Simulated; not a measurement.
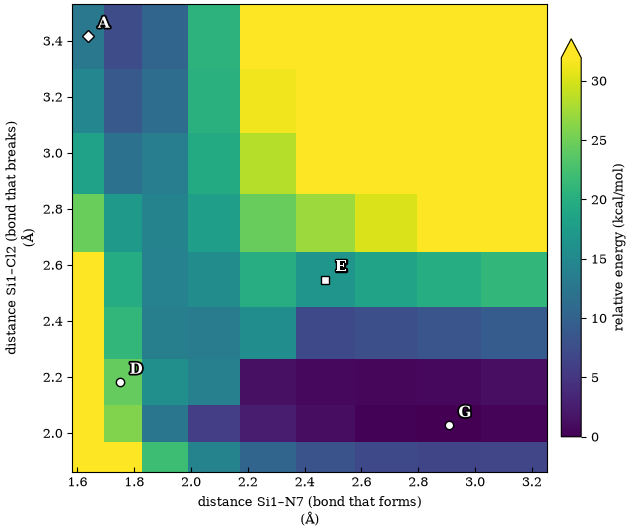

The reacting system ClH6NSi (fragments ClH₃Si + H₃N where the first distance is long, H₅NSi + ClH where the second is long). First axis: distance Si1–N7 (bond that forms). Second axis: distance Si1–Cl2 (bond that breaks). Relaxed at each point: all other coordinates. Grid: 9 × 9 points. Points are written as (first, second). All energies are given in kcal/mol relative to the lowest grid point. Energies and slopes of some neighbouring points disagree (a jump in structure or state, or too coarse a mesh). The reference is spin-restricted, so regions where a bond is pulled apart into radicals lie too high. Method: RKS r2SCAN-D4/def2-SVP.

Drawn: one coloured cell a grid point, one colour for all values above the top of the scale, lettered points.

### Is D the lowest point of the computed grid?

No. D lies 24.4 kcal/mol above the lowest grid point, which is at (2.907 Å, 2.028 Å).

### Rank the lettered points by energy, lowest first.

G (0.0 kcal/mol), A (12.8 kcal/mol), E (16.7 kcal/mol), D (24.4 kcal/mol).

The run behind this (9 atoms in its input) needed 28 min of wall time on one thread of Arm Neoverse V1. Command: `dft run input.yaml --threads 1 --pin off --max-ram 2560MiB --backend cpu --events-out ev --progress --plain --runs-dir out`. The host was shared, so the time is rough. The program was a development build.
